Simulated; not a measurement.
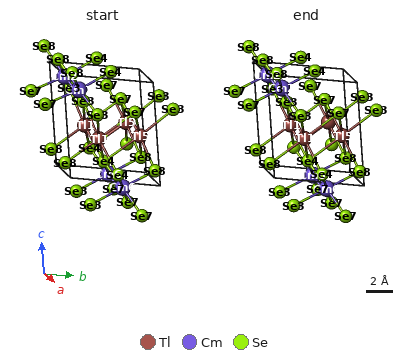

The structure of crystalline CmTlSe₂ (built on the NaFeO2 type) (coarse preliminary run) before (left) and after (right) a relaxation, at one scale.

A ball-and-stick model of the cell of the calculation, reduced to other axes, repeated 2 × 1 × 1 with one cell outlined, seen slightly off an axis. Lengths and directions refer to the drawn axes.

Case: atoms moved at random (sigma 0.1 Å), then relaxed at fixed volume.

These are results of DFT PBE, scalar-relativistic, plane waves, PAW, not measurements. (plane-wave cutoff 420 eV; k-point mesh 7 × 7 × 4; occupations gaussian; smearing width 0.05 eV; collinear spin; cell relaxed at fixed volume; force threshold 0.02 eV/Å; at most 80 steps)

> Summarise the run.

The run was cut off at its time limit before the relaxation converged, so the last structure is only a point on the way. Cm2 moves most relative to the cell: 0.18 Å along [2 −2 3]. Largest moves by element: Cm 0.18 Å, Tl 0.16 Å, Se 0.09 Å. The drawn cell changes at constant volume: a 4.276 → 4.277 Å (0.0 %), b 7.405 → 7.406 Å (0.0 %), c 8.148 → 8.149 Å (0.0 %), γ 90.0° → 90.2°. Among the contacts that change: Cm2–Se3 2.744 → 2.942 Å, Cm2–Se8 3.143 → 2.949 Å, Tl1–Se7 3.522 → 3.355 Å, Tl5–Se8 3.208 → 3.345 Å. Bond angles that change, for instance: Se3–Cm2–Se8 171.9° → 179.8°, Se8–Cm2–Se8 86.0° → 93.0°, Cm2–Se8–Cm2 86.0° → 93.0°. The space group stays P1 (No. 1). The energy falls by 32.7 meV per atom in 2 geometry steps. The largest force component goes from 1.1 to 0.023 eV/Å. Pressure: 0.85 GPa at the start and 0.00 GPa at the end.

Timing: the PBE fixed-volume relaxation behind this (8 atoms in its input) was stopped at its time limit after 33 min of wall time on 2 threads of Arm Neoverse N1, with a peak memory of 2.6 GiB. The command was `dft run input.yaml --threads 2 --pin off --max-ram 3072MiB --backend cpu --events-out ev --progress --plain --runs-dir out`. The host was shared with other jobs. The program was a development build.
